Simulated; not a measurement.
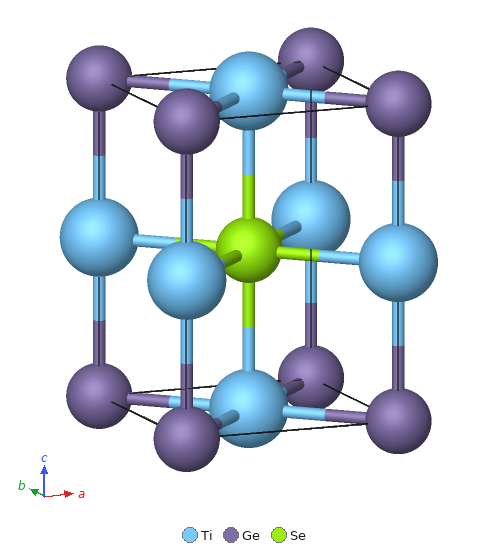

Ball-and-stick representation of a periodic structure, projected slightly off an axis. The conventional unit cell is drawn as a box. Cell: a = 3.68 Å, b = 3.68 Å, c = 5.21 Å, α = 90.00°, β = 90.00°, γ = 90.00°.

Its origin is a random cell made by a generator, so it need not be a real form of the compound. Earlier steps of the study, as a rule a relaxation of our own, may have changed the cell and positions, so they can lie some per cent off the listed ones. It was the input of a calculation with the program.

Caption:

Composition: Ti$_{2}$GeSe. It is primitive tetragonal, space group P4/mmm (No. 123). Cell content 2 Ti, 1 Ge, 1 Se; Z = 1. Ge bonds to six Ti in an octahedral arrangement at about 2.6 Å. Se is linked to six Ti in an octahedral arrangement at about 2.6 Å. Ti takes two kinds of site: 1b with four Se and two Ge in an octahedral arrangement (about 2.6 Å to Se, 2.6 Å to Ge); 1c with four Ge and two Se in an octahedral arrangement (about 2.6 Å to Ge, 2.6 Å to Se). The bonds build a three-dimensional framework.

Computational set-up: DFT PBE, scalar-relativistic, plane waves, PAW, plane waves up to 420 eV, a 12×12×10 k-point grid, Gaussian smearing of 0.1 eV, no spin polarisation.

Is it conducting or gapped at this level?

A metal: bands cross the Fermi level.

How are the electrons shared out in a Bader analysis?

Ti +1.27 to +1.33 e; Ge -1.31 e; Se -1.29 e.

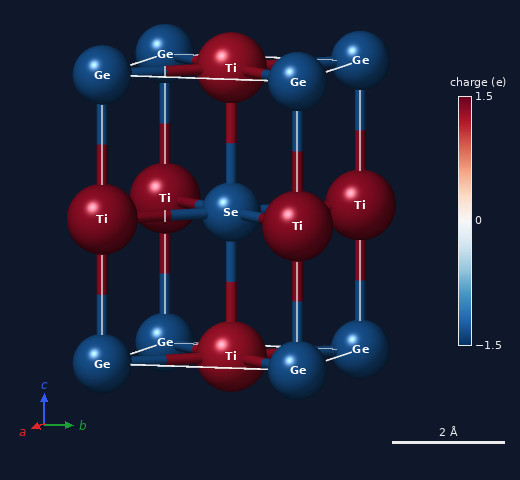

The atoms coloured by those charges. The run's cell of 4 atoms is drawn.

Is this the optimised geometry for these settings?

Yes. All forces vanish to within 0.01 eV/Å. The pressure is 0.0 GPa, close to zero.

Time and hardware: the PBE single point behind this (4 atoms in its input) took 97 s on one thread of Arm Neoverse V1, with a peak memory of 0.68 GiB. Launch command: `dft run input.yaml --threads 1 --pin off --max-ram 2560MiB --backend cpu --events-out ev --progress --plain --runs-dir out`. The host was shared with other jobs. The program was a development build.
